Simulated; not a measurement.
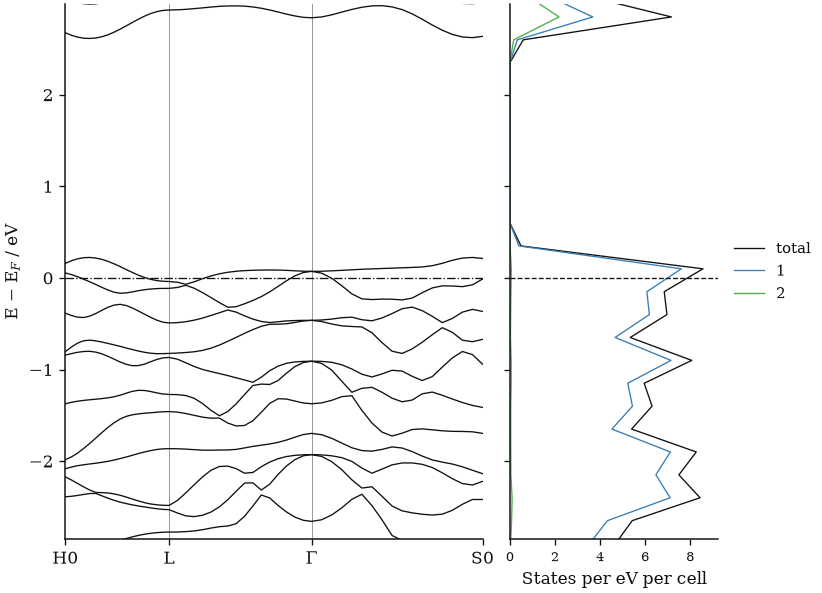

Band structure and density of states. Energies are counted from the Fermi level. The partial curves are projected on Löwdin-orthogonalised atomic shells.

System: CdCS₃, space group R3, 10 atoms in the cell, a structure borrowed from another compound; a = 5.98 Å, b = 5.98 Å, c = 7.13 Å, α = 65.22°, β = 90.00°, γ = 60.00°.

Level of theory: DFT with r2SCAN, PAW plane waves, no spin polarisation, 7×7×5 k mesh, 500 eV cutoff.

### The numbered curves are projections. Which is which? The candidates: C 2s, S 3p.

1 is S 3p; 2 is C 2s.

### Metal, semiconductor or insulator?

A metal: bands cross the Fermi level along this path.

The structure was built from a prototype or by substitution, so it need not be a known phase. The atoms aren't at rest in this cell (largest force 2.9 eV/Å), so the relaxed material can differ. The cell is at −7 GPa in this functional.

Run time: the run behind this (10 atoms in its input) needed 8 min (wall time) on one thread (processor not recorded). The program was a development build.
